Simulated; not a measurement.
# C2H2BF (SMILES C#CBF) at revPBE/6-311+G(d,p)

Aim: the vertical electron affinity of C2H2BF at revPBE/6-311+G**, from 2 runs. 

The results are computed with an electronic-structure code.

68 further runs of the same task are left out: 68 set aside as unsound or not needed. Runs told in other sessions of the task aren't counted.

### 1 Starting point

C2H2BF: 6 atoms, total charge 0, spin state singlet. SMILES: `C#CBF`. Geometry: relaxed at PBE0-D4/def2-TZVP.

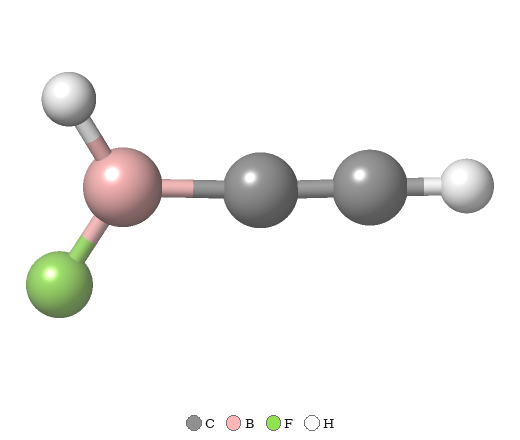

The structure, seen from a chosen angle (carbon grey, boron pink, fluorine green, hydrogen white).

### 2 A single-point energy at revPBE/6-311+G(d,p)

File run.yaml:

```yaml
crystal:
  periodic: [false, false, false]
  atoms:
    - {symbol: C, position_ang: [-0.021100, 0.988400, -1.258500]}
    - {symbol: C, position_ang: [0.000900, 0.222400, -0.327200]}
    - {symbol: B, position_ang: [0.026000, -0.684600, 0.891800]}
    - {symbol: F, position_ang: [0.064900, -1.994400, 0.729000]}
    - {symbol: H, position_ang: [-0.040400, 1.658500, -2.087600]}
    - {symbol: H, position_ang: [0.011700, -0.254300, 2.006400]}
basis:
  gaussian:
    orbitals: 6-311+G_st__st_.json
hamiltonian:
  xc: {name: revPBE}
accuracy: high
output: {orbitals: {seedname: orbitals}}
```

The basis set 6-311+G** is read from a file made from the Basis Set Exchange's data (not shown).

The run is started by

```console
$ dft run run.yaml --threads 1 --pin off --max-ram 2610MiB --events-out events.jsonl --progress --plain --runs-dir runs
```

The log of the run:

```text
Warning: RAYON_NUM_THREADS=1 ignored (pool sized by the plan → 1); use --threads N
Functional definition: revPBE
  name "revPBE"
  parameter kappa = 1.245
  parameter beta = 0.06672455060314922
  exchange = pbe_x(kappa = kappa, mu = beta*pi^2/3)
  correlation = pbe_c(beta = beta)
1770 factors; integrals over basis functions are off by at most 3.4e-9 eV
mean field evaluation 1: about -5491.8993 eV, gradient 5.4e1 eV
mean field evaluation 2: about -5483.0947 eV, gradient 7.7e1 eV
mean field evaluation 4: about -5498.5690 eV, gradient 1.4e1 eV
mean field evaluation 8: about -5499.0152 eV, gradient 3.3e-1 eV
mean field evaluation 16: about -5499.0154 eV, gradient 4.9e-6 eV
mean field -5499.01535508 eV, -202.0850869328 hartree, gradient 8.1e-8 eV, S^2 0.000000; 0 other end points of the search recorded, 0 dependent functions left out
reference -5499.01536281 eV, -202.0850872167 hartree; 14, 14 occupied and 86, 86 virtual orbitals, 1770 factors
Total energy: -5499.01536281 eV, -202.0850872167 hartree
```

Run time: 4.8 s. Hardware: 1 thread of Arm Neoverse V1, shared host; peak memory 0.22 GiB.

### 3 The doublet anion, same level

File job.yaml:

```yaml
crystal:
  periodic: [false, false, false]
  atoms:
    - {symbol: C, position_ang: [-0.021100, 0.988400, -1.258500]}
    - {symbol: C, position_ang: [0.000900, 0.222400, -0.327200]}
    - {symbol: B, position_ang: [0.026000, -0.684600, 0.891800]}
    - {symbol: F, position_ang: [0.064900, -1.994400, 0.729000]}
    - {symbol: H, position_ang: [-0.040400, 1.658500, -2.087600]}
    - {symbol: H, position_ang: [0.011700, -0.254300, 2.006400]}
basis:
  gaussian:
    orbitals: 6-311+G_st__st_.json
total_charge: -1
magnetization:
  spin_polarized: true
  initial_magnetization: 1
hamiltonian:
  xc: {name: revPBE}
accuracy: high
output: {orbitals: {seedname: orbitals}}
```

The basis set 6-311+G** is read from a file made from the Basis Set Exchange's data (not shown).

The run is started by

```console
$ dft run job.yaml --threads 1 --pin off --max-ram 2610MiB --events-out events.jsonl --progress --plain --runs-dir runs
```

The log of the run:

```text
Warning: RAYON_NUM_THREADS=1 ignored (pool sized by the plan → 1); use --threads N
Functional definition: revPBE
  name "revPBE"
  parameter kappa = 1.245
  parameter beta = 0.06672455060314922
  exchange = pbe_x(kappa = kappa, mu = beta*pi^2/3)
  correlation = pbe_c(beta = beta)
1770 factors; integrals over basis functions are off by at most 3.4e-9 eV
mean field evaluation 1: about -5488.2329 eV, gradient 4.7e1 eV
mean field evaluation 2: about -5378.3398 eV, gradient 1.1e2 eV
mean field evaluation 4: about -5497.2149 eV, gradient 2.0e1 eV
mean field evaluation 8: about -5498.9684 eV, gradient 1.8e-1 eV
mean field evaluation 16: about -5498.9677 eV, gradient 1.7e-4 eV
mean field evaluation 32: about -5496.7689 eV, gradient 6.9e0 eV
mean field -5498.96773153 eV, -202.0833367994 hartree, gradient 5.3e-8 eV, S^2 0.754280; 6 other end points of the search recorded, 0 dependent functions left out
reference -5498.96773657 eV, -202.0833369846 hartree; 15, 14 occupied and 85, 86 virtual orbitals, 1770 factors
Total energy: -5498.96773657 eV, -202.0833369846 hartree
```

It took 13 s on 1 thread of Arm Neoverse V1, shared host; peak memory 0.29 GiB.

### 4 Summary of results

Level: revPBE/6-311+G**.

| quantity | value |
| --- | --- |
| singlet C2H2BF: total energy | -202.08509 Eh |
| singlet C2H2BF: HOMO energy | -7.36 eV |
| singlet C2H2BF: LUMO energy | -2.82 eV |
| singlet C2H2BF: HOMO–LUMO gap | 4.54 eV |
| doublet anion: total energy | -202.08334 Eh |
| doublet anion: HOMO energy (highest over α and β) | 2.74 eV |
| doublet anion: LUMO energy (lowest over α and β) | 3.16 eV |
| doublet anion: ⟨S²⟩ | 0.754 |
| vertical electron affinity (to the doublet anion) | -0.048 eV |

The anion lies 0.05 eV (1.1 kcal/mol) above the neutral: the electron isn't bound at this level, and such a value depends on the basis. The HOMO (doublet anion) lies at positive energy, 2.74 eV, from the functional's self-interaction, a short basis or an electron that isn't bound; only total energies against the neutral tell.
